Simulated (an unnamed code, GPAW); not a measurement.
# 1T-IrSTe monolayer: converging a work function

How do cutoff, mesh, smearing and the dipole layer change the work function of 1T-IrSTe monolayer?

Method: unnamed-code plane waves; layer without images along its normal, relaxation of atoms and in-plane cell, in the first sound run; inputs show where later runs differ, in GPAW 26.7.0 and the unnamed code.

## 1. The starting structure

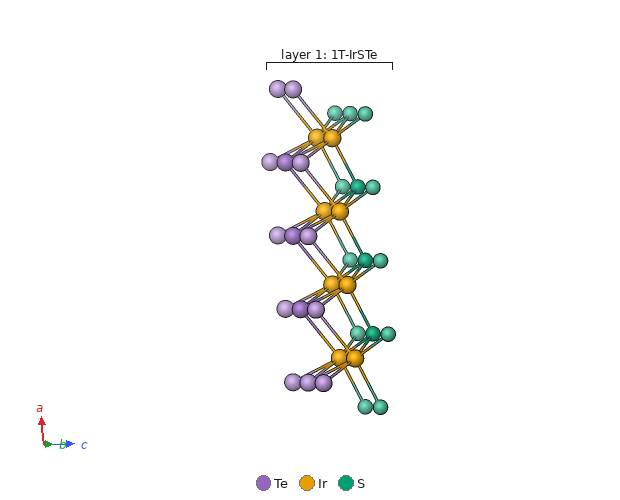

The starting structure, seen from the side, with the c axis across the page (tellurium purple, iridium orange, sulfur teal). 3×1×1 cells are drawn. Some periodic images of atoms are drawn too.

The cell holds 3 atoms: 1 Te, 1 Ir and 1 S. Cell: a = 3.581 Å, b = 3.581 Å, c = 18.782 Å, α = 90.0°, β = 90.0°, γ = 120.0°. Vacuum lies along c.

## 2. Relaxing the atoms

The atoms are relaxed first, since the surface dipole, and with it the work function, follows the positions of the outer layers.

input.yaml

```yaml
crystal:
  lattice:
    - [3.581057, 0.0, 0.0]
    - [-1.7905285, 3.1012863344, 0.0]
    - [0.0, 0.0, 18.78160865]
  atoms:
    - { symbol: Te, position: [0.6666666667, 0.3333333333, 0.4259486048] }
    - { symbol: Ir, position: [0.0, 0.0, 0.5158168301], spin: 1.0 }
    - { symbol: S, position: [0.3333333333, 0.6666666667, 0.5740513952] }
  periodic: [true, true, false]
magnetization:
  spin_polarized: true
kpoints:
  mp_grid: { grid: [9, 9, 1] }
hamiltonian:
  xc: pbe
scf:
  occupations: { method: fermi_dirac, width: 0.05 }
relax:
  f_tol: 0.01
  max_steps: 90
  cell: {}
```

Command:

```bash
$ dft run input.yaml --threads 4 --pin off --max-ram 8192MiB --backend cpu --events-out ev --progress --plain --runs-dir out
```

Numbers of over 12 decimals in the logs are rounded to 6 here.

The program printed:

```text
Warning: crystal.periodic: the lattice vector that does not repeat stood 0.000° off the slab's normal, 18.782 Å along it as the deck builds it. The run solves the slab on a vector along the normal, 29.363 Å long, with every atom where it was (on the deck's vector they left 16.00 Å outside them, and the widest stretch free of ions among them is 1.69 Å). A fractional position that the run reports is one of the run's ce [...]
crystal.periodic: the lattice vector that does not repeat stood 0.000° off the slab's normal, 18.782 Å along it as the deck builds it. The run solves the slab on a vector along the normal, 29.363 Å long, with every atom where it was (on the deck's vector they left 16.00 Å outside them, and the widest stretch free of ions among them is 1.69 Å). A fractional position that the run reports is one of the run's cell, which [...]
Engine: dft, x86_64-unknown-linux-gnu
Pseudopotentials: kind: paw
Pseudopotential: Te, paw, valence charge 16, recommended cutoff 420 eV (normal), Te.paw
Pseudopotential: Ir, paw, valence charge 17, recommended cutoff 420 eV (normal), Ir.paw
Pseudopotential: S, paw, valence charge 6, recommended cutoff 420 eV (normal), S.paw
Functional definition: PBE
  parameter kappa = 0.804
  parameter beta = 0.066725
  exchange = pbe_x(kappa = kappa, mu = beta*pi^2/3)
  correlation = pbe_c(beta = beta)
Crystal: 3 atoms, lattice volume = 326.104 Å³
Basis set: ecut = 420 eV, 6285 PW (Γ), exchange–correlation on 48×48×400 points (8 copies of the dense FFT grid, shifted against one another)
Bands: 24, of which v1, the nominal top of the filled ones, is band 20 counted from 1 (19 counted from 0)
Symmetry: 6 space group operations
Space group: P3m1 (ITA 156), of the structure as read, at distance tolerance 6.9e-5 Å
Magnetic group: BNS 156.49 (UNI 1279), of the structure as read, at distance tolerance 6.9e-5 Å
k-points: 12 of 81 (time reversal used)
Non-local potential: Te, projectors of the file, l = 0: 2, l = 1: 2, l = 2: 2, l = 3: 2
Non-local potential: Ir, projectors of the file, l = 0: 3, l = 1: 2, l = 2: 2, l = 3: 1
Non-local potential: S, projectors of the file, l = 0: 2, l = 1: 2, l = 2: 2
PAW form: soft (Blöchl's): semilocal exchange-correlation on the pseudo side does not see the compensation charge
PAW one-centre angular grid: Te, 590 points (default); XC on 64 Gauss nodes
PAW one-centre angular grid: Ir, 590 points (default); XC on 64 Gauss nodes
PAW one-centre angular grid: S, 110 points (default); XC on 64 Gauss nodes
Initial density: superposition of atomic densities (neutral atoms: chi_scale 0, normalization atom)
Starting moments: Σ|m| = 1 μB on 1 of 3 sites
Initial wavefunctions: pseudopotential atomic-orbital guess
Functional: x = pbe(κ = 0.804, μ = 0.219515), c = pbe(β = 0.066725)
SCF iter   1: F=—  HF=-19817.128529 eV  |F-HF|=—  |Δ(HF+E_count)|=         —  Δρ=1.10e-2 (↑1.10e-2 ↓1.01e-2)  dr2=2.35e0  dr2_m=5.45e-2  M=0.663 μB ∫|m|=0.692 μB  β_m=0.30  ethr=3.10e-3  ⟨swp⟩=16.0  Hψ=4999  notcnv=0
Mixer restart at iter 1: flushing history
preconditioner: auto → LDOS  [metal: Δε(μ)=0.085 eV  Ē_g=8.739 eV  σ=0.050 eV  W_gap=0.40  n_scr=16 (ndim 8)  ℏωp=9.4 eV  f_vac=0.766  D(μ)=2.35/eV (n_scr^D=10)]
spin=Collinear: LDOS preconditioning applied to the charge; magnetization (m = ρ↑ − ρ↓) channel mixes plain (no charge-response kernel on spin).
SCF iter   2: F=—  HF=-19817.316773 eV  |F-HF|=—  |Δ(HF+E_count)|=   1.88e-1  Δρ=8.27e-3 (↑8.27e-3 ↓7.69e-3)  dr2=1.07e0  dr2_m=4.40e-2  M=0.563 μB ∫|m|=0.590 μB  β_m=0.58  ethr=3.10e-3  ⟨swp⟩=3.1  Hψ=899  notcnv=0
SCF iter   3: F=—  HF=-19817.669292 eV  |F-HF|=—  |Δ(HF+E_count)|=   3.53e-1  Δρ=3.04e-3 (↑3.04e-3 ↓2.19e-3)  dr2=6.27e-2  dr2_m=1.61e-2  M=0.291 μB ∫|m|=0.313 μB  β_m=0.73  ethr=2.74e-3  ⟨swp⟩=4.3  Hψ=1081  notcnv=0
SCF iter   4: F=—  HF=-19817.725081 eV  |F-HF|=—  |Δ(HF+E_count)|=         —  Δρ=1.90e-3 (↑1.90e-3 ↓1.69e-3)  dr2=2.58e-3  dr2_m=9.03e-3  M=0.064 μB ∫|m|=0.075 μB  β_m=0.73  ethr=1.61e-4  ⟨swp⟩=3.5  Hψ=1418  notcnv=0
SCF iter   5: F=—  HF=-19817.725975 eV  |F-HF|=—  |Δ(HF+E_count)|=   8.95e-4  Δρ=5.48e-4 (↑5.48e-4 ↓5.38e-4)  dr2=1.89e-4  dr2_m=7.59e-4  M=0.029 μB ∫|m|=0.034 μB  β_m=0.86  ethr=6.61e-6  ⟨swp⟩=3.5  Hψ=1415  notcnv=0
SCF iter   6: F=—  HF=-19817.726504 eV  |F-HF|=—  |Δ(HF+E_count)|=   5.29e-4  Δρ=1.22e-4 (↑1.18e-4 ↓1.22e-4)  dr2=3.49e-5  dr2_m=3.55e-5  M=0.009 μB ∫|m|=0.011 μB  β_m=0.90  ethr=4.84e-7  ⟨swp⟩=3.2  Hψ=1381  notcnv=0
SCF iter   7: F=—  HF=-19817.726553 eV  |F-HF|=—  |Δ(HF+E_count)|=   4.90e-5  Δρ=4.69e-5 (↑4.19e-5 ↓4.69e-5)  dr2=1.73e-5  dr2_m=3.73e-6  M=0.003 μB ∫|m|=0.004 μB  β_m=0.88  ethr=8.94e-8  ⟨swp⟩=3.2  Hψ=1357  notcnv=0
SCF iter   8: F=—  HF=-19817.726558 eV  |F-HF|=—  |Δ(HF+E_count)|=   4.54e-6  Δρ=1.42e-5 (↑1.42e-5 ↓1.34e-5)  dr2=1.83e-6  dr2_m=2.40e-7  M=0.001 μB ∫|m|=0.001 μB  β_m=0.80  ethr=4.44e-8  ⟨swp⟩=2.8  Hψ=1173  notcnv=0
SCF iter   9: F=—  HF=-19817.726558 eV  |F-HF|=—  |Δ(HF+E_count)|=   1.48e-7  Δρ=5.06e-6 (↑3.35e-6 ↓5.06e-6)  dr2=1.13e-7  dr2_m=3.62e-8  M=0.000 μB ∫|m|=0.000 μB  β_m=0.81  ethr=4.69e-9  ⟨swp⟩=3.3  Hψ=1319  notcnv=0
SCF iter  10: F=—  HF=-19817.726558 eV  |F-HF|=—  |Δ(HF+E_count)|=   8.35e-8  Δρ=1.83e-6 (↑1.83e-6 ↓1.76e-6)  dr2=1.63e-8  dr2_m=7.18e-9  M=0.000 μB ∫|m|=0.000 μB  β_m=0.84  ethr=2.91e-10  ⟨swp⟩=3.4  Hψ=1328  notcnv=0
SCF iter  11: F=—  HF=-19817.726558 eV  |F-HF|=—  |Δ(HF+E_count)|=   9.64e-8  Δρ=5.55e-7 (↑4.19e-7 ↓5.55e-7)  dr2=1.48e-9  dr2_m=5.58e-10  M=0.000 μB ∫|m|=0.000 μB  β_m=0.81  ethr=4.18e-11  ⟨swp⟩=3.6  Hψ=1382  notcnv=0
SCF iter  12: F=—  HF=-19817.726558 eV  |F-HF|=—  |Δ(HF+E_count)|=   9.11e-9  Δρ=1.81e-7 (↑1.42e-7 ↓1.81e-7)  dr2=1.42e-10  dr2_m=6.35e-11  M=0.000 μB ∫|m|=0.000 μB  β_m=0.90  ethr=3.79e-12  ⟨swp⟩=3.0  Hψ=1220  notcnv=0
SCF iter  13: F=-19817.726558 eV  HF=-19817.726558 eV  |F-HF|=2.07e-10  |Δ(HF+E_count)|=   1.00e-9  Δρ=4.50e-8 (↑4.10e-8 ↓4.50e-8)  dr2=4.79e-11  dr2_m=1.27e-12  M=0.000 μB ∫|m|=0.000 μB  ethr=1.00e-12  ⟨swp⟩=1.3  Hψ=1806  notcnv=0
WARN: the starting moments were not kept: the SCF closed with an absolute magnetisation of 2.9e-6 μB, where they sum to 1 μB in size (1 site). That is at most 0.1 of that sum. Measured as dr2_m measures the in/out step, that magnetisation stands 8.6e-13 eV from none, at or under the dr2_threshold of 1.0e-7 eV: it is no larger than a step whose dr2_m would equal this threshold. The system may hold no moment; this SCF  [...]
SCF 1 converged in 13 iterations: F = -19817.726558 eV  dr2 = 4.79e-11
[...]
relax step  12: F+E_penalty+E_count = -19817.76603334 eV  Δ(F+E_penalty+E_count) = +3.831e-3 eV  max|allowed force component| = 1.066e-1 eV/Å  Δτ_max = 0.0906 Å  P = -0.282 N/m  Ω = 353.695 Å³  energy of the carried Pulay correction = -1.119e-3 eV  fix = [c, alpha, beta]  (11 SCF iters, dr2 threshold 2.14e-8 eV, rejected (line search))
relax step  13: F+E_penalty+E_count = -19817.77016514 eV  Δ(F+E_penalty+E_count) = -3.006e-4 eV  max|allowed force component| = 1.632e-2 eV/Å  Δτ_max = 0.0138 Å  P = -0.005 N/m  Ω = 340.443 Å³  energy of the carried Pulay correction = -5.930e-4 eV  fix = [c, alpha, beta]  reactions: c -0.000 N/m  (13 SCF iters, accepted)
relax step  14: F+E_penalty+E_count = -19817.77002044 eV  Δ(F+E_penalty+E_count) = +1.447e-4 eV  max|allowed force component| = 6.407e-3 eV/Å  Δτ_max = 0.0365 Å  P = -0.065 N/m  Ω = 346.569 Å³  energy of the carried Pulay correction = -8.387e-4 eV  fix = [c, alpha, beta]  reactions: c -0.000 N/m  (9 SCF iters, dr2 threshold 1.66e-8 eV, accepted)
relax step  15: F+E_penalty+E_count = -19817.77031482 eV  Δ(F+E_penalty+E_count) = -2.944e-4 eV  max|allowed force component| = 6.605e-3 eV/Å  Δτ_max = 0.0187 Å  P = +0.001 N/m  Ω = 343.282 Å³  energy of the carried Pulay correction = -7.074e-4 eV  fix = [c, alpha, beta]  reactions: c +0.000 N/m  (8 SCF iters, dr2 threshold 6.38e-9 eV, accepted)
Basis set: ecut = 420 eV, 6711 PW (Γ), exchange–correlation on 50×50×400 points (8 copies of the dense FFT grid, shifted against one another)
Initial wavefunctions: pseudopotential atomic-orbital guess (no wavefunctions were taken with the density)
iter 1 solved again at ethr=1.99e-6 eV; its pass at ethr=3.10e-3 eV (dr2=7.77e-4 eV) is discarded
SCF iter   1: F=—  HF=-19817.767986 eV  |F-HF|=—  |Δ(HF+E_count)|=         —  Δρ=7.19e-5 (↑7.19e-5 ↓7.19e-5)  dr2=2.52e-6  dr2_m=1.60e-11  M=0.000 μB ∫|m|=0.000 μB  β_m=0.65  ethr=1.99e-6  ⟨swp⟩=4.2  Hψ=6740  notcnv=0
eigensolver tolerance schedule: the retry pair's looser diagonalisation over-reported the residual by 307.92 of it (diagonalisation noise at 0.25 of the residual, at the tolerance the schedule requests for it); recorded, not acted on — ethr = c·dr2/N_el stays at c = 1.0e-1
preconditioner: auto → LDOS  [metal: Δε(μ)=0.107 eV  Ē_g=8.266 eV  σ=0.050 eV  W_gap=0.49  n_scr=14 (ndim 8)  ℏωp=9.2 eV  f_vac=0.774  D(μ)=2.51/eV (n_scr^D=10)]
spin=Collinear: LDOS preconditioning applied to the charge; magnetization (m = ρ↑ − ρ↓) channel mixes plain (no charge-response kernel on spin).
SCF iter   2: F=—  HF=-19817.770338 eV  |F-HF|=—  |Δ(HF+E_count)|=   2.35e-3  Δρ=2.51e-5 (↑2.51e-5 ↓2.51e-5)  dr2=3.51e-7  dr2_m=2.64e-12  M=0.000 μB ∫|m|=0.000 μB  β_m=0.57  ethr=6.45e-9  ⟨swp⟩=4.2  Hψ=1726  notcnv=0
SCF iter   3: F=—  HF=-19817.770850 eV  |F-HF|=—  |Δ(HF+E_count)|=   5.12e-4  Δρ=6.36e-6 (↑6.36e-6 ↓6.36e-6)  dr2=3.02e-8  dr2_m=3.97e-13  M=0.000 μB ∫|m|=0.000 μB  β_m=0.65  ethr=9.00e-10  ⟨swp⟩=3.7  Hψ=1226  notcnv=0
SCF iter   4: F=—  HF=-19817.770917 eV  |F-HF|=—  |Δ(HF+E_count)|=   6.72e-5  Δρ=3.81e-7 (↑3.81e-7 ↓3.79e-7)  dr2=2.37e-9  dr2_m=5.06e-14  M=0.000 μB ∫|m|=0.000 μB  β_m=0.70  ethr=7.75e-11  ⟨swp⟩=3.8  Hψ=1302  notcnv=0
SCF iter   5: F=—  HF=-19817.770918 eV  |F-HF|=—  |Δ(HF+E_count)|=   3.90e-7  Δρ=1.37e-7 (↑1.37e-7 ↓1.36e-7)  dr2=5.42e-10  dr2_m=1.35e-14  M=0.000 μB ∫|m|=0.000 μB  β_m=0.70  ethr=6.08e-12  ⟨swp⟩=3.8  Hψ=1254  notcnv=0
SCF iter   6: F=—  HF=-19817.770938 eV  |F-HF|=—  |Δ(HF+E_count)|=   2.05e-5  Δρ=9.36e-8 (↑9.36e-8 ↓9.31e-8)  dr2=4.28e-10  dr2_m=2.43e-15  M=0.000 μB ∫|m|=0.000 μB  β_m=0.82  ethr=1.39e-12  ⟨swp⟩=5.8  Hψ=1814  notcnv=0
SCF iter   7: F=—  HF=-19817.770938 eV  |F-HF|=—  |Δ(HF+E_count)|=   2.75e-8  Δρ=3.32e-8 (↑3.32e-8 ↓3.31e-8)  dr2=2.12e-11  dr2_m=3.17e-16  M=0.000 μB ∫|m|=0.000 μB  β_m=0.88  ethr=1.10e-12  ⟨swp⟩=2.1  Hψ=792  notcnv=0
SCF iter   8: F=-19817.770938 eV  HF=-19817.770938 eV  |F-HF|=5.68e-10  |Δ(HF+E_count)|=   9.31e-9  Δρ=9.34e-9 (↑9.34e-9 ↓9.28e-9)  dr2=4.60e-12  dr2_m=6.02e-17  M=0.000 μB ∫|m|=0.000 μB  ethr=1.00e-12  ⟨swp⟩=7.7  Hψ=3311  notcnv=0
the starting moments were not kept: the SCF closed with an absolute magnetisation of 1.9e-8 μB, where they sum to 1 μB in size (1 site). That is at most 0.1 of that sum. Measured as dr2_m measures the in/out step, that magnetisation stands 3.6e-17 eV from none, at or under the dr2_threshold of 1.8e-11 eV: it is no larger than a step whose dr2_m would equal this threshold.
SCF 16 converged in 8 iterations: F = -19817.770938 eV  dr2 = 4.60e-12
relax step  16: F+E_penalty+E_count = -19817.77093842 eV  Δ(F+E_penalty+E_count) = -6.236e-4 eV  max|allowed force component| = 6.390e-3 eV/Å  Δτ_max = 0.0000 Å  P = -0.003 N/m  Ω = 343.282 Å³  fix = [c, alpha, beta]  reactions: c -0.000 N/m  stress off target by 3.15e-3 N/m on what of the cell is left free  SCF on the basis re-selected at this cell (its energy is not comparable with the rows above)  (8 SCF iters)
basis re-selected at this cell: Δ(F+E_penalty+E_count) = -6.236e-4 eV, ΔP = -0.004 N/m vs the last step (what re-selecting the basis moved, of the pressure what is left beyond the Pulay correction that the steps carried, after the strain that the cell walked since its last selection, with what the two solves' SCF thresholds leave and, on support functions, any second-order correction that the steps lacked; it is no measure of the basis error at this ecutwfc). The dense FFT grid was sized anew with the basis: this SCF ran on 25×25×200 points, the steps before it on 24×24×200, so part of this shift can come from that change (see relax.cell in the input reference). [rest of the remark cut]
SCF converged after 8 iterations
Magnetization: 0.0000 μB (19.5000 up, 19.5000 down)
Absolute magnetization: 0.0000 μB (∫|ρ↑−ρ↓|, with the PAW one-centre terms)
Spin contamination: 0.0000 ħ² per cell (⟨S²⟩ above its minimum at these occupations)
Per-site moments (μB) at R_I (Å): [(5.035567503822943e-9, 1.113392), (1.940690297832702e-9, 0.977508), (4.9314527900555206e-9, 0.977508)]
Free energy (F): -19817.770938 eV
Harris-Foulkes:  -19817.770938 eV  (|F-HF|=5.68e-10)
Internal energy: -19817.750100 eV  (E = F + TS)
E sigma→0 (E₀):  -19817.760519 eV
Entropy (-TS):   -0.020839 eV (-6.946 meV/atom)
Fermi energy:    -4.920059 eV
--- Per-component energies (eV) ---
  E_band       = -1146.239022
  E_kinetic    = 910.671701
  E_local      = -73947.318207  (includes V_loc(G=0)·N_el)
  E_nonlocal   = -208.348326
  E_hartree    = 36603.494504
  E_xc         = -488.404305
  E_vxc        = -490.351500  (∫ρ·V_xc dr)
  E_paw        = -14486.727082  (= ΣΔE_a)
  E_vpaw       = -617.882026  (= ΣTr[D̂ρ^β])
  E_aug_tail   = -0.000117  (compensation charges beyond the density's cutoff)
  E_ewald      = 31798.881733
  E_smearing   = -0.020839  (= −TS)
  E_closure    = 0.000000  (closes the sum)
  Σ components = -19817.770938   (vs F -19817.770938, Δ=0.00e0)
--- Forces (eV/Å), atoms counted from 1 ---
  atom   1  Te    -0.00000000     0.00000000     0.00488164
  atom   2  Ir     0.00000000     0.00000000    -0.00639036
  atom   3  S      0.00000000    -0.00000000     0.00150800
  max |Σ_I F_I| component: 7.26e-7 eV/Å
--- 2D stress c σ (N/m, compression-positive) ---
       -0.003146      -0.000000       0.000000
        0.000000      -0.003146      -0.000000
        0.000000      -0.000000      -0.000000
  P = ½ c Tr σ = -0.0031 N/m
--- Relaxed structure (15 steps of the walk, 11 accepted, 1 SCFs on fresh bases) ---
  F+E_penalty+E_count = -19817.77093842 eV   max|allowed force component| = 6.390e-3 eV/Å   (the final SCF, on the basis selected at the relaxed cell)
  cell:  # Å, volume = 343.2820 Å³
    - [3.674163, 0, 0]
    - [-1.837081, 3.181918, 0]
    - [0, 0, 29.363217]
  atoms:
    - { symbol: Te, position: [0.666667, 0.333333, 0.273304] }
    - { symbol: Ir, position: [2.215506526496798e-19, 0, 0.330143] }
    - { symbol: S, position: [0.333333, 0.666667, 0.366116] }
```

Elapsed: 63 s, on 4 threads of Intel Xeon Platinum 8488C (Sapphire Rapids), shared host; peak memory 0.78 GiB; 3.9 min of CPU time.

The steps of the relaxation:

| step | energy less that of the first step (eV) | largest force component (eV/Å) | volume (Å³) |
| --- | --- | --- | --- |
| 1 | 0.0000 | 0.7224 | 326.10 |
| 2 | 0.0027 | 0.6327 | 336.06 |
| 3 | -0.0421 | 0.0467 | 329.51 |
| 4 | -0.0423 | 0.0015 | 330.09 |
| 5 | -0.0424 | 0.0122 | 330.43 |
| 6 | -0.0424 | 0.0326 | 331.35 |
| 7 | -0.0426 | 0.0856 | 335.51 |
| 8 | -0.0075 | 0.1671 | 368.55 |
| 9 | -0.0389 | 0.2825 | 336.92 |
| 10 | -0.0430 | 0.0141 | 335.95 |
| 11 | -0.0433 | 0.0185 | 337.88 |
| 12 | -0.0395 | 0.1066 | 353.69 |
| 13 | -0.0436 | 0.0163 | 340.44 |
| 14 | -0.0435 | 0.0064 | 346.57 |
| 15 | -0.0438 | 0.0066 | 343.28 |
| 16* | -0.0444 | 0.0064 | 343.28 |

Relaxation steps marked * repeat the geometry before them on a plane-wave basis chosen anew for their cell, so energy and pressure can jump there. Relaxation steps 2, 8, 9, 12 were tried and not accepted.

The run keeps the 6 symmetry operations that it works with, so distortions that break them were not tested.

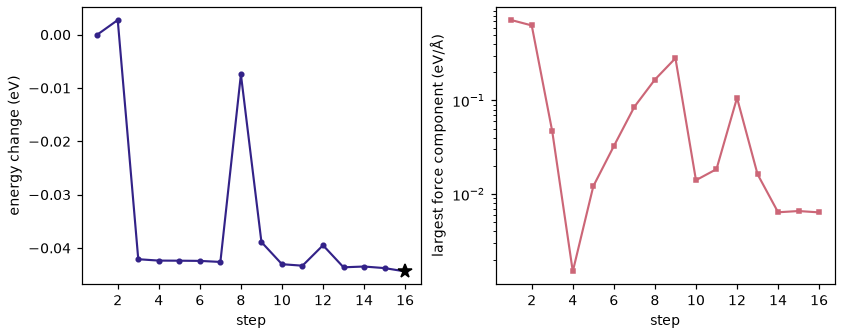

Energy and largest force along the relaxation. Stars mark steps on a basis chosen anew.

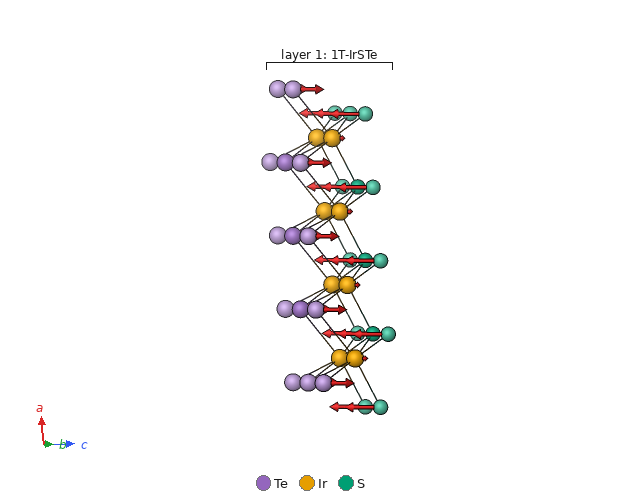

Displacements in the relaxation, exaggerated, measured against the changing cell; the longest in the cell stands for 0.03 Å. 3×1×1 cells are drawn. Some periodic images of atoms are drawn too.

```
cell as run  before  after  change
      a (Å)   3.581  3.674  +2.6 %
      b (Å)   3.581  3.674  +2.6 %
```

The atoms that moved most (Å, along periodic axes as changes of fractional coordinates times the final cell, across vacuum about the mean position):

```
atom     dx     dy      dz  length
  S3  0.000  0.000  -0.031   0.031
 Te1  0.000  0.000   0.025   0.025
 Ir2  0.000  0.000   0.006   0.006
```

The relaxed structure:

```
Te Ir S
1.0
     3.67416    0.00000    0.00000
    -1.83708    3.18192    0.00000
     0.00000    0.00000   29.36322
Te Ir S
1 1 1
Cartesian
  1.8371 1.0606 8.0251
  0.0000 0.0000 9.6941
  0.0000 2.1213 10.7503
```

Numbers from this step:

```yaml
free_energy: -19817.7709 eV
smearing_term_ts: 0.02084 eV
symmetry_operations: 6
```

The relaxation lowered the energy of the cell by 0.0444 eV.

[end of part 1 of 3]

[Logs are printed without paths, hosts, clocks, repeated set-up lines and the standing remarks that a program may print on its own settings, such as how far it seeks lower states.]

[Hosts, paths, dates, database ids (printed as entryN), source tags and the programs' standing remarks are cut or masked in the printed files.]
